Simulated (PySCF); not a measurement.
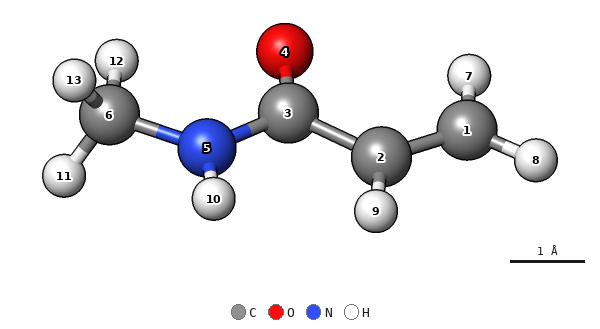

*The structure as given in the input (ball-and-stick view, seen at a tilt; atoms are numbered from 1 in the order of the input).*

**NMR shielding calculation, with input and output: C$_{4}$H$_{7}$NO**

The run: NMR shielding calculation of C$_{4}$H$_{7}$NO (n-methylacrylamide), SMILES C=CC(=O)NC. Method and program: GIAO PBE0/6-31++G** NMR shielding, non-relativistic, gas phase (PySCF 2.14.0).

The geometry comes from this level: GFN2-xTB. It belongs to a series of runs on one base structure; here: PBE0/6-31++G**; grid level 4; conv 1e-06. Figures and captions count atoms from 1; the log counts them from 0 in places.

**Log**
```
final grid: 280528 points
cycle   1  E = -286.1454248953  dE =  9.127e-01  |g| = 8.099e-01  |ddm| = 3.754e+00
cycle   2  E = -285.5697366329  dE =  5.757e-01  |g| = 1.839e+00  |ddm| = 9.374e+00
cycle   3  E = -286.2812042117  dE = -7.115e-01  |g| = 1.681e-01  |ddm| = 8.691e+00
cycle   4  E = -286.2868685153  dE = -5.664e-03  |g| = 8.081e-02  |ddm| = 3.604e-01
cycle   5  E = -286.2882537036  dE = -1.385e-03  |g| = 2.055e-02  |ddm| = 1.132e-01
cycle   6  E = -286.2883467466  dE = -9.304e-05  |g| = 5.152e-03  |ddm| = 2.878e-02
cycle   7  E = -286.2883526483  dE = -5.902e-06  |g| = 1.034e-03  |ddm| = 8.244e-03
cycle   8  E = -286.2883528650  dE = -2.167e-07  |g| = 3.911e-04  |ddm| = 2.977e-03
converged SCF energy = -286.2883528650

GIAO shielding tensors (ppm)
atom      isotropic    diamagn.    paramagn.     s11        s22        s33       span
  0 C       72.160     261.461    -189.300    -37.172     65.872    187.782    224.954
  1 C       70.761     260.882    -190.121    -31.243     90.670    152.855    184.097
  2 C       42.828     250.419    -207.591    -34.996     53.319    110.160    145.156
  3 O       17.969     402.381    -384.412   -249.667   -105.129    408.701    658.367
  4 N      162.656     327.212    -164.556     86.414    178.462    223.091    136.677
  5 C      172.523     243.633     -71.110    145.906    172.960    198.703     52.797
  6 H       24.795      33.431      -8.636     21.834     23.929     28.621      6.787
  7 H       25.837      29.555      -3.718     23.178     25.692     28.641      5.463
  8 H       25.769      30.406      -4.637     22.988     24.408     29.910      6.921
  9 H       27.164      31.457      -4.294     20.800     29.443     31.247     10.447
 10 H       29.330      28.290       1.041     24.106     27.543     36.343     12.237
 11 H       27.176      27.886      -0.709     22.562     27.991     30.976      8.414
 12 H       29.327      28.285       1.042     24.089     27.531     36.360     12.272
```

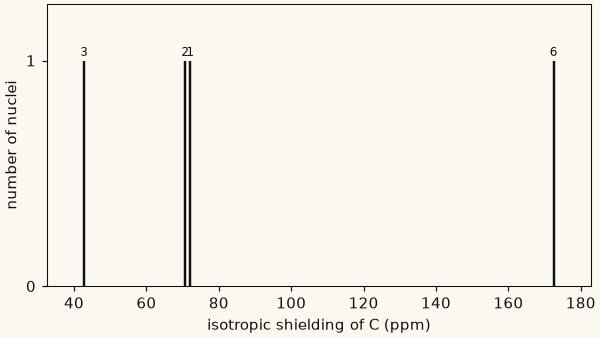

*Isotropic shieldings of the carbon nuclei in this fixed geometry, labelled by atom number; shielding grows to the right, so chemical shift grows to the left.*

The least shielded is C3 (42.8 ppm), the most shielded C6 (172.5 ppm).

The run was set up as follows.

**The input**
```
{"job": {"kind": "nmr", "xc": "PBE0", "basis": "6-31++G**", "pop": false, "grid": 4, "scf": {"conv": 1e-06}}, "charge": 0, "multiplicity": 1}
C      2.386924     0.319179     1.018571
C      1.484712     0.240609     0.052823
C      0.055284    -0.016579     0.366231
O     -0.367436    -0.166376     1.495962
N     -0.745121    -0.069081    -0.728626
C     -2.162846    -0.310112    -0.642053
H      2.080260     0.194454     2.044409
H      3.430343     0.503794     0.828584
H      1.749683     0.360853    -0.989080
H     -0.348481     0.060513    -1.645139
H     -2.725695     0.526976    -1.060874
H     -2.407485    -0.418066     0.413663
H     -2.434528    -1.225678    -1.172200
```

The first line tells a small driver script what to run in PySCF; the rest is the geometry in Å.

Launched with:
```bash
OMP_NUM_THREADS=1 python <driver script> task.json out
```

**Results in brief**

| quantity | value |
| --- | --- |
| outcome | converged |
| total energy | −286.288353 hartree |
| HOMO | −7.37 eV |
| LUMO | −0.99 eV |
| dipole moment | 3.67 D |
| isotropic shielding, C | 42.8 to 172.5 ppm |
| isotropic shielding, O | 18.0 ppm |
| isotropic shielding, N | 162.7 ppm |
| isotropic shielding, H | 24.8 to 29.3 ppm |
| hardware | 1 CPU thread, shared host |
| wall time | 20 s |
| peak memory | 0.75 GiB |

Settings noted for this run: PBE0/6-31++G**; grid level 4; conv 1e-06.

Hardware used: one thread of AMD EPYC 9R14. The machine was shared with other jobs.
